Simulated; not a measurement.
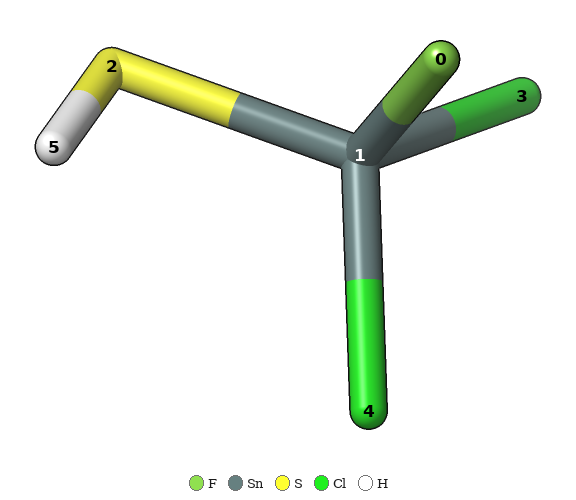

The structure as it stands in the input. Atoms are numbered from 0, in the order of the input.

Input file:

```yaml
crystal:
  periodic: [false, false, false]
  atoms:
    - {symbol: F, position_ang: [-1.880162, 0.379790, 0.704729]}
    - {symbol: Sn, position_ang: [-0.327308, -0.054434, -0.301247]}
    - {symbol: S, position_ang: [1.341423, -0.979420, 1.083838]}
    - {symbol: Cl, position_ang: [-0.997885, -1.567091, -1.880854]}
    - {symbol: Cl, position_ang: [0.290132, 1.931072, -1.268589]}
    - {symbol: H, position_ang: [1.615901, 0.226185, 1.615921]}
basis:
  gaussian: {orbitals: def2-SVP}
hamiltonian: {xc: {name: r2SCAN}, dispersion: d3bj}
md: {timestep: 1 fs, n_steps: 30, ensemble: nve, temperature: 500, initial_velocities: maxwell_boltzmann, seed: 840}
```

It was started with:

```sh
dft run in.yaml --threads 4 --pin off --events-out ev --progress --plain --max-ram 10444MiB
```

Output (its end):

```
mean field -44434.38575961 eV, -1632.9335579573 hartree, gradient 9.6e-6 eV, S^2 0.000000; 1 other end points of the search recorded, 0 dependent functions left out
the calculation of the forces begins
reference -44434.38576975 eV, -1632.9335583299 hartree; 41, 41 occupied and 58, 58 virtual orbitals, 1092 factors
md step    30: t =    30.00 fs  T =   268.3 K  F+E_penalty+E_count = -44434.44336110 eV  E_kin = 0.138723 eV  conserved = -44434.30463805 eV  (30 SCF iters)
Total energy: -44434.44337123 eV, -1632.9356751454 hartree
Atom 0 at    -1.996859     0.249621     0.798735 Å, force     0.619623     0.150156    -0.406172 eV/Å
Atom 1 at    -0.371903    -0.001241    -0.262040 Å, force    -0.217600    -1.213461    -0.357048 eV/Å
Atom 2 at     1.418687    -1.006518     1.038710 Å, force    -0.382679     0.901627     0.431995 eV/Å
Atom 3 at    -0.967435    -1.624869    -1.946402 Å, force     0.221686     0.781150     0.762511 eV/Å
Atom 4 at     0.406701     1.909428    -1.352629 Å, force    -0.243576     0.066137     0.136547 eV/Å
Atom 5 at     1.439259     0.070109     1.922915 Å, force     0.002546    -0.685609    -0.567833 eV/Å
Dipole moment:     0.353813     0.182284     0.304668 e Å
```

The run converged.

Run time: the calculation behind this (6 atoms in its input) took 32 s of wall time on 4 threads of Intel Xeon 6975P-C. The host was shared with other jobs. The program was a development build.
